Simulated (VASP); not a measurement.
# BN in VASP: how settings move the LDA single point

Aim: see what changed inputs do to the LDA single point of BN (zincblende).

Code: VASP 6.6.1. PAW datasets, plane waves. Calculated at 0 K for a non-magnetic cell.

**1. The structure to begin with**

The cell comes from an earlier relaxation with r2SCAN in another program.

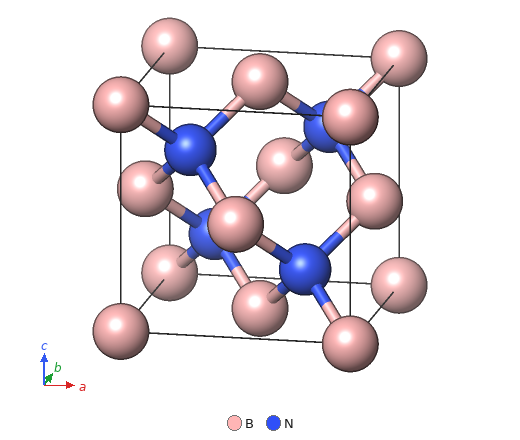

View slightly off an axis; boron pink, nitrogen blue. The conventional cell is drawn.

As a file:

```cif
data_structure
_symmetry_space_group_name_H-M 'P 1'
_symmetry_Int_Tables_number 1
_cell_length_a 2.5524
_cell_length_b 2.5524
_cell_length_c 2.5524
_cell_angle_alpha 60.000
_cell_angle_beta 60.000
_cell_angle_gamma 60.000
_cell_volume 11.76
loop_
_atom_site_label
_atom_site_type_symbol
_atom_site_fract_x
_atom_site_fract_y
_atom_site_fract_z
_atom_site_occupancy
B1 B 0.00000 0.00000 0.00000 1
N1 N 0.25000 0.25000 0.25000 1
```

**2. Baseline**

INCAR

```
ENCUT = 520.000000
SIGMA = 0.010000
EDIFF = 1.00e-07
GGA = CA
PREC = Accurate
IBRION = -1
ISIF = 2
ISMEAR = 0
NBANDS = 11
NELM = 120
NSW = 0
LASPH = .TRUE.
LCHARG = .FALSE.
LWAVE = .FALSE.
LREAL = .FALSE.
```

KPOINTS

```
KPOINTS created by Atomic Simulation Environment
0
Gamma
12 12 12
0 0 0
```

POSCAR

```
B  N
 1.0000000000000000
     0.0000000000000000    1.8048254637186480    1.8048254637186480
     1.8048254637186480   -0.0000000000000000    1.8048254637186480
     1.8048254637186480    1.8048254637186480    0.0000000000000000
 B   N
   1   1
Cartesian
  0.0000000000000000  0.0000000000000000 -0.0000000000000000
  0.9024127318593240  0.9024127318593240  0.9024127318593240
```

A file KPOINTS_OPT adds named points for the levels; it doesn't enter the self-consistent loop.

Potentials: the recommended LDA PAW datasets, 8 valence electrons.

Launch:

```bash
mpirun -np 1 vasp_std
```

The closing lines of the self-consistent loop in OSZICAR:

```text
DAV:  10    -0.194075001701E+02    0.16439E-04   -0.46556E-05  1779   0.628E-02    0.145E-02
DAV:  11    -0.194075006495E+02   -0.47942E-06   -0.11674E-06  1749   0.765E-03    0.635E-03
DAV:  12    -0.194075006117E+02    0.37871E-07   -0.35927E-07  1311   0.345E-03
   1 F= -.19407501E+02 E0= -.19407501E+02  d E =-.417543E-52
```

Run time: 11 s. Hardware: 1 MPI rank of Intel Xeon Platinum 8488C, shared host; peak memory 0.12 GiB.

It gives: energy (σ→0) -19.4075 eV, pressure -8.45 GPa, gap on the mesh 4.35 eV.

**3. Altered input 1**

INCAR

```
SIGMA = 0.010000
EDIFF = 1.00e-07
GGA = CA
PREC = Accurate
IBRION = -1
ISIF = 2
ISMEAR = 0
NBANDS = 11
NSW = 0
LASPH = .TRUE.
LCHARG = .FALSE.
LWAVE = .FALSE.
LREAL = .FALSE.
ENCUT = 600
NELM = 73
```

KPOINTS is that of step 2.

POSCAR is that of step 2.

Launch:

```bash
mpirun -np 1 vasp_std
```

Standard output, without the iteration lines:

```text
POSCAR found type information on POSCAR B N
 POSCAR found :  2 types and       2 ions
 LDA part: xc-table for (Slater(with rela. corr.)+CA(PZ))
 , standard interpolation
 POSCAR, INCAR and KPOINTS ok, starting setup
 FFT: planning ... GRIDC
 FFT: planning ... GRID_SOFT
 FFT: planning ... GRID
 WAVECAR not read
 entering main loop
```

OSZICAR:

```text
N       E                     dE             d eps       ncg     rms          rms(c)
DAV:   1     0.967495080050E+01    0.96750E+01   -0.53542E+03  1632   0.797E+02
DAV:   2    -0.200442861770E+02   -0.29719E+02   -0.28902E+02  1927   0.162E+02
DAV:   3    -0.205475506208E+02   -0.50326E+00   -0.50224E+00  1886   0.174E+01
DAV:   4    -0.205481256528E+02   -0.57503E-03   -0.57502E-03  1689   0.731E-01
DAV:   5    -0.205481262094E+02   -0.55663E-06   -0.55659E-06  1857   0.214E-02    0.651E+00
DAV:   6    -0.195515220522E+02    0.99660E+00   -0.32490E+00  1584   0.102E+01    0.307E+00
DAV:   7    -0.194418214003E+02    0.10970E+00   -0.85566E-02  1812   0.244E+00    0.176E+00
DAV:   8    -0.194100613905E+02    0.31760E-01   -0.44509E-02  1755   0.143E+00    0.178E-01
DAV:   9    -0.194099096847E+02    0.15171E-03   -0.93280E-04  1737   0.265E-01    0.816E-02
DAV:  10    -0.194098930437E+02    0.16641E-04   -0.47719E-05  1779   0.634E-02    0.143E-02
DAV:  11    -0.194098935303E+02   -0.48655E-06   -0.12417E-06  1746   0.801E-03    0.638E-03
DAV:  12    -0.194098934892E+02    0.41064E-07   -0.37525E-07  1348   0.356E-03
   1 F= -.19409893E+02 E0= -.19409893E+02  d E =-.276980E-52
```

OUTCAR, selected sections:

```text
k-points           NKPTS =     72   k-points in BZ     NKDIM =     72   number of bands    NBANDS=     11

   NELECT =       8.0000    total number of electrons

   dimension x,y,z NGX =    20 NGY =   20 NGZ =   20
   dimension x,y,z NGXF=    40 NGYF=   40 NGZF=   40

  energy-cutoff  :      600.00
  volume of cell :       11.76
      direct lattice vectors                 reciprocal lattice vectors
     0.000000000  1.804825464  1.804825464    -0.277035098  0.277035098  0.277035098
     1.804825464  0.000000000  1.804825464     0.277035098 -0.277035098  0.277035098
     1.804825464  1.804825464  0.000000000     0.277035098  0.277035098 -0.277035098

 k-points in reciprocal lattice and weights: KPOINTS created by Atomic Simulation Env
   0.00000000  0.00000000  0.00000000       0.001
   0.08333333  0.00000000  0.00000000       0.005
   0.16666667  0.00000000  0.00000000       0.005
   0.25000000  0.00000000  0.00000000       0.005
   0.33333333  0.00000000  0.00000000       0.005
   0.41666667  0.00000000  0.00000000       0.005
   0.50000000  0.00000000  0.00000000       0.002
   0.08333333  0.08333333  0.00000000       0.003
[... 64 more k-points ...]

 E-fermi :   7.5486

 k-point     1 :       0.0000    0.0000    0.0000
  band No.  band energies     occupation
      1     -12.6755      2.00000
      2       7.4440      2.00000
      3       7.4440      2.00000
      4       7.4440      2.00000
      5      16.1483      0.00000
      6      16.1483      0.00000
      7      16.1483      0.00000
      8      17.9567      0.00000
      9      32.0180      0.00000
     10      35.2858      0.00000
     11      35.2858      0.00000

 k-point     2 :       0.0833    0.0000    0.0000
  band No.  band energies     occupation
      1     -12.5054      2.00000
      2       6.5360      2.00000
      3       7.2608      2.00000
      4       7.2608      2.00000
      5      16.3863      0.00000
      6      16.4240      0.00000
      7      16.4240      0.00000
      8      18.4851      0.00000
      9      31.7547      0.00000
     10      32.9394      0.00000
     11      32.9394      0.00000

 k-point     3 :       0.1667    0.0000    0.0000
  band No.  band energies     occupation
      1     -12.0008      2.00000
      2       4.4409      2.00000
      3       6.8163      2.00000
      4       6.8163      2.00000
      5      16.7628      0.00000
      6      17.0630      0.00000
      7      17.0630      0.00000
      8      19.7346      0.00000
      9      31.1329      0.00000
     10      31.3702      0.00000
     11      31.3702      0.00000

 k-point     4 :       0.2500    0.0000    0.0000
  band No.  band energies     occupation
      1     -11.1837      2.00000
      2       1.9718      2.00000
      3       6.3045      2.00000
      4       6.3045      2.00000
      5      17.1218      0.00000
      6      17.6711      0.00000
      7      17.6711      0.00000
      8      20.9799      0.00000
      9      30.5870      0.00000
     10      30.9564      0.00000
     11      30.9564      0.00000

[... the tables of k-points 5 to 72 left out ...]

  Total       -0.6380515     -0.6380515     -0.6380515     -0.0000000     -0.0000000      0.0000000
  in kB      -86.9422197    -86.9422197    -86.9422197     -0.0000000     -0.0000000      0.0000000
  external PRESSURE =     -86.9422197 kB  Pullay stress =       0.0000000 kB

 POSITION                                       TOTAL-FORCE (eV/Angst)
 -----------------------------------------------------------------------------------
      0.00000      0.00000      0.00000        -0.000000     -0.000000     -0.000000
      0.90241      0.90241      0.90241         0.000000      0.000000      0.000000
 -----------------------------------------------------------------------------------
    total drift:                               -0.000000     -0.000000     -0.000000

  FREE ENERGIE OF THE ION-ELECTRON SYSTEM (eV)
  ---------------------------------------------------
  free  energy   TOTEN  =       -19.4098934892 eV

  energy  without entropy=      -19.4098934892  energy(sigma->0) =      -19.40989349
```

Run time: 9.2 s. Hardware: 1 MPI rank of Intel Xeon Platinum 8488C, shared host; peak memory 0.12 GiB.

Changed: ENCUT = 600, NELM = 73. VASP runs to the end. Against the reference the energy moves by -1.2 meV/atom.

**4. Altered input 2**

INCAR

```
ENCUT = 520.000000
SIGMA = 0.010000
GGA = CA
PREC = Accurate
IBRION = -1
ISIF = 2
ISMEAR = 0
NBANDS = 11
NSW = 0
LASPH = .TRUE.
LCHARG = .FALSE.
LWAVE = .FALSE.
LREAL = .FALSE.
EDIFF = 1e-06
NELM = 79
```

KPOINTS

```
KPOINTS created by Atomic Simulation Environment
0
Monkhorst-Pack
12 12 12
0 0 0
```

POSCAR is that of step 2.

Launch:

```bash
mpirun -np 1 vasp_std
```

Printed to the terminal (iteration lines stand in OSZICAR):

```text
POSCAR found type information on POSCAR B N
 POSCAR found :  2 types and       2 ions
 LDA part: xc-table for (Slater(with rela. corr.)+CA(PZ))
 , standard interpolation
 POSCAR, INCAR and KPOINTS ok, starting setup
 FFT: planning ... GRIDC
 FFT: planning ... GRID_SOFT
 FFT: planning ... GRID
 WAVECAR not read
 entering main loop
```

OSZICAR:

```text
N       E                     dE             d eps       ncg     rms          rms(c)
DAV:   1     0.660064451875E+01    0.66006E+01   -0.50343E+03  4188   0.719E+02
DAV:   2    -0.201162576104E+02   -0.26717E+02   -0.25919E+02  4752   0.150E+02
DAV:   3    -0.205455880466E+02   -0.42933E+00   -0.42851E+00  4687   0.157E+01
DAV:   4    -0.205460272836E+02   -0.43924E-03   -0.43923E-03  4295   0.625E-01
DAV:   5    -0.205460276902E+02   -0.40659E-06   -0.40658E-06  4589   0.181E-02    0.653E+00
DAV:   6    -0.195492624338E+02    0.99677E+00   -0.32520E+00  4043   0.102E+01    0.309E+00
DAV:   7    -0.194394753392E+02    0.10979E+00   -0.82995E-02  4652   0.235E+00    0.178E+00
DAV:   8    -0.194076702682E+02    0.31805E-01   -0.44668E-02  4445   0.144E+00    0.178E-01
DAV:   9    -0.194075150321E+02    0.15524E-03   -0.92279E-04  4408   0.262E-01    0.828E-02
DAV:  10    -0.194074985348E+02    0.16497E-04   -0.46647E-05  4501   0.629E-02    0.145E-02
DAV:  11    -0.194074990139E+02   -0.47910E-06   -0.11438E-06  2852   0.763E-03
   1 F= -.19407499E+02 E0= -.19407499E+02  d E =-.179607-121
```

OUTCAR, selected sections:

```text
k-points           NKPTS =    182   k-points in BZ     NKDIM =    182   number of bands    NBANDS=     11

   NELECT =       8.0000    total number of electrons

   dimension x,y,z NGX =    20 NGY =   20 NGZ =   20
   dimension x,y,z NGXF=    40 NGYF=   40 NGZF=   40

  energy-cutoff  :      520.00
  volume of cell :       11.76
      direct lattice vectors                 reciprocal lattice vectors
     0.000000000  1.804825464  1.804825464    -0.277035098  0.277035098  0.277035098
     1.804825464  0.000000000  1.804825464     0.277035098 -0.277035098  0.277035098
     1.804825464  1.804825464  0.000000000     0.277035098  0.277035098 -0.277035098

 k-points in reciprocal lattice and weights: KPOINTS created by Atomic Simulation Env
   0.04166667  0.04166667  0.04166667       0.001
   0.12500000  0.04166667  0.04166667       0.003
   0.20833333  0.04166667  0.04166667       0.003
   0.29166667  0.04166667  0.04166667       0.003
   0.37500000  0.04166667  0.04166667       0.003
   0.45833333  0.04166667  0.04166667       0.003
  -0.45833333  0.04166667  0.04166667       0.003
  -0.37500000  0.04166667  0.04166667       0.003
[... 174 more k-points ...]

 E-fermi :   7.5607

 k-point     1 :       0.0417    0.0417    0.0417
  band No.  band energies     occupation
      1     -12.6328      2.00000
      2       7.2022      2.00000
      3       7.3966      2.00000
      4       7.3966      2.00000
      5      16.2205      0.00000
      6      16.2211      0.00000
      7      16.2211      0.00000
      8      18.0926      0.00000
      9      31.9504      0.00000
     10      34.0856      0.00000
     11      34.0856      0.00000

 k-point     2 :       0.1250    0.0417    0.0417
  band No.  band energies     occupation
      1     -12.4062      2.00000
      2       6.1917      2.00000
      3       6.8795      2.00000
      4       7.3144      2.00000
      5      16.4015      0.00000
      6      16.4162      0.00000
      7      16.8375      0.00000
      8      18.7498      0.00000
      9      31.3234      0.00000
     10      31.7445      0.00000
     11      33.5317      0.00000

 k-point     3 :       0.2083    0.0417    0.0417
  band No.  band energies     occupation
      1     -11.8479      2.00000
      2       4.0338      2.00000
      3       6.3329      2.00000
      4       6.9239      2.00000
      5      16.8547      0.00000
      6      16.9825      0.00000
      7      17.5105      0.00000
      8      19.9831      0.00000
      9      30.3587      0.00000
     10      30.4187      0.00000
     11      32.7509      0.00000

 k-point     4 :       0.2917    0.0417    0.0417
  band No.  band energies     occupation
      1     -10.9840      2.00000
      2       1.5732      2.00000
      3       5.8327      2.00000
      4       6.4118      2.00000
      5      17.2585      0.00000
      6      17.5757      0.00000
      7      18.0064      0.00000
      8      21.1290      0.00000
      9      30.0833      0.00000
     10      30.1538      0.00000
     11      32.4793      0.00000

[... the tables of k-points 5 to 182 left out ...]

  Total       -0.6182792     -0.6182792     -0.6182792      0.0000000      0.0000000     -0.0000000
  in kB      -84.2480019    -84.2480019    -84.2480019      0.0000000      0.0000000     -0.0000000
  external PRESSURE =     -84.2480019 kB  Pullay stress =       0.0000000 kB

 POSITION                                       TOTAL-FORCE (eV/Angst)
 -----------------------------------------------------------------------------------
      0.00000      0.00000      0.00000         0.000000      0.000000      0.000000
      0.90241      0.90241      0.90241        -0.000000     -0.000000     -0.000000
 -----------------------------------------------------------------------------------
    total drift:                               -0.000000     -0.000000     -0.000000

  FREE ENERGIE OF THE ION-ELECTRON SYSTEM (eV)
  ---------------------------------------------------
  free  energy   TOTEN  =       -19.4074990139 eV

  energy  without entropy=      -19.4074990139  energy(sigma->0) =      -19.40749901
```

Wall time 18 s (1 MPI rank of Intel Xeon Platinum 8488C, shared host); peak memory 0.13 GiB.

Changed: EDIFF = 1e-06, NELM = 79, shifted mesh. The run ends normally. Against the reference the energy moves by less than 0.1 meV/atom; the gap on the mesh goes from 4.35 to 4.55 eV.

**5. Comparison**

| run | changed | ending | energy change (meV/atom) | pressure (GPa) | gap on the mesh (eV; negative: overlap) | electronic steps | time | usable |
| --- | --- | --- | --- | --- | --- | --- | --- | --- |
| ref. | – | converged | 0 | -8.5 | 4.35 | 12 | 11 s | yes |
| 1 | ENCUT = 600, NELM = 73 | converged | -1.2 | -8.7 | 4.35 | 12 | 9.2 s | yes |
| 2 | EDIFF = 1e-06, NELM = 79, shifted mesh | converged | 0.0 | -8.4 | 4.55 | 11 | 18 s | yes |

Of 2 altered inputs, 2 gave usable results. Among the usable ones with comparable energies, «ENCUT = 600, NELM = 73» moves the energy most, by -1.2 meV/atom.
